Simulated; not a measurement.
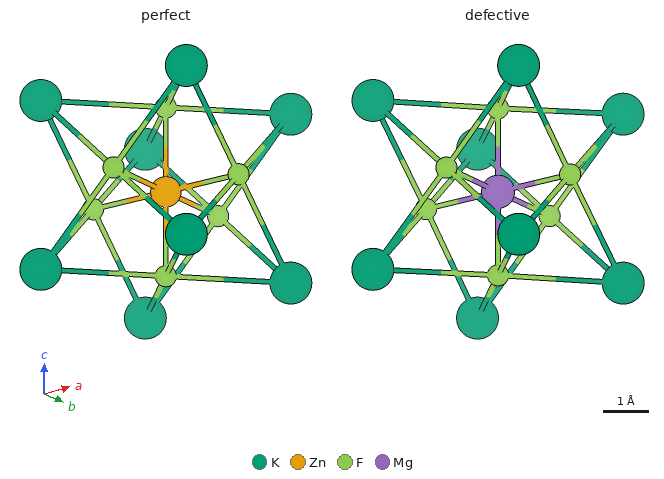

Left: perfect KZnF3. Right: the same region with one point defect, after relaxing the atoms in a supercell of 40 sites. The picture is a ball-and-stick view of the atoms within 3.8 Å of one point, seen from a free direction.

The calculation used DFT, PBEsol, PAW, plane waves. Settings: plane-wave cutoff 420 eV; k-point mesh 1 × 1 × 1; mesh shifted by (0.25, 0.25, 0.25); no spin polarisation. Fermi-Dirac smearing of 0.01 eV. The axes drawn are those of the host's conventional cell.

> What kind of defect was made?

A zinc atom is replaced by magnesium.

The charge state of the cell is 0.

> How does the lattice respond?

In the host the Zn atom has 6 F at 2.03 Å; the Mg atom ends with 6 F at 2.00 to 2.01 Å. Of the host's atoms, a fluorine atom moves furthest from its site, by 0.02 Å.

Limits of the set-up: the periodic images lie only 8.1 Å apart, so the values are limited by the cell's size.

Run time: the PBEsol relaxation behind this (40 atoms in its input) took 9.8 s of wall time on 8 threads of Intel Xeon Platinum 8488C. Launch command: `dft run in.yaml --threads 8 --pin off --max-ram 13300MiB --runs-dir r --events-out ev --progress --plain`. The machine was shared, and the program was a development build.
